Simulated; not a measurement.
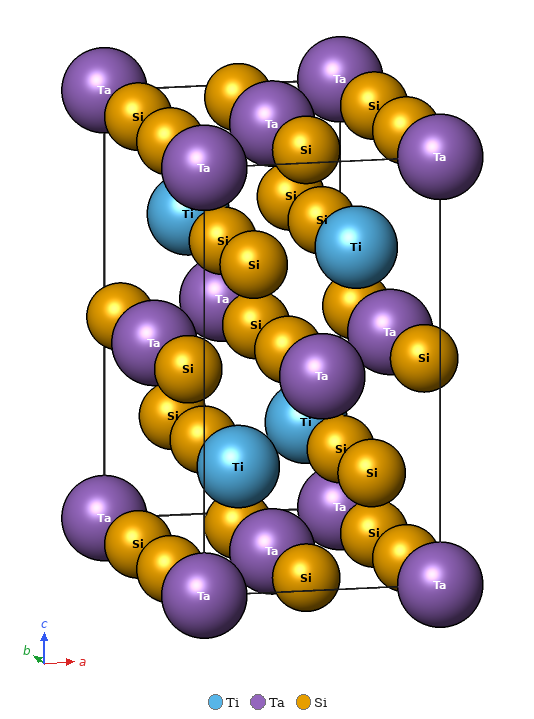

View slightly off an axis, drawn as a spheres-only model. Thin lines show the conventional unit cell, with boundary atoms drawn in all their periodic places.

TaTiSi4, space group F222 (No. 22), a = 4.813 Å, b = 8.328 Å, c = 8.635 Å, α = 90.00°, β = 90.00°, γ = 90.00°. Origin of the cell: a structure type filled with these elements by a generator (whether the compound takes this form wasn't checked). Earlier steps of the study, as a rule a relaxation of our own, may have changed the cell and positions, so they can lie some per cent off the listed ones. A calculation with the program used it as input.

This one geometry was computed with an electronic-structure code (DFT, plane waves, PAW) at four levels of theory: PBE, PBE with spin-orbit coupling, PBEsol and r2SCAN.

**Which level gives the highest pressure at this volume, and what does that say about its equilibrium volume?**

Highest: PBE (0.0 GPa) and PBE with spin-orbit coupling (-0.1 GPa), which points to the largest equilibrium volume. Lowest, with the smallest volume: PBEsol (-4.3 GPa). Levels within 0.5 GPa of each other can't be told apart.

**How does the band gap change with the level of theory?**

All levels give a metal.

**Collect the results in a table.**

| level | cutoff (eV) | k-mesh of the run's cell | gap (eV) | pressure (GPa) |
| --- | --- | --- | --- | --- |
| PBE | 420 | 10×10×10 | metal | 0.0 |
| PBE with spin-orbit coupling | 420 | 10×10×10 | metal | -0.1 |
| PBEsol | 420 | 10×10×10 | metal | -4.3 |
| r2SCAN | 500 | 10×10×10 | metal | -2.8 |

Gaps are taken on the k-mesh, the band path or extra points of each run.

Wall time of the runs with 6 atoms in the input: PBE single point, 58 s; PBEsol single point, 59 s; r2SCAN single point, 93 s; PBE single point with spin-orbit coupling, 1.7 min. They ran on 4 threads of Arm Neoverse V1. Launch command: `dft run input.yaml --threads 4 --pin off --max-ram 8192MiB --backend cpu --events-out ev --progress --plain --runs-dir out`. This isn't a like-for-like benchmark. The hosts were shared, so the times are rough. The program was a development build.
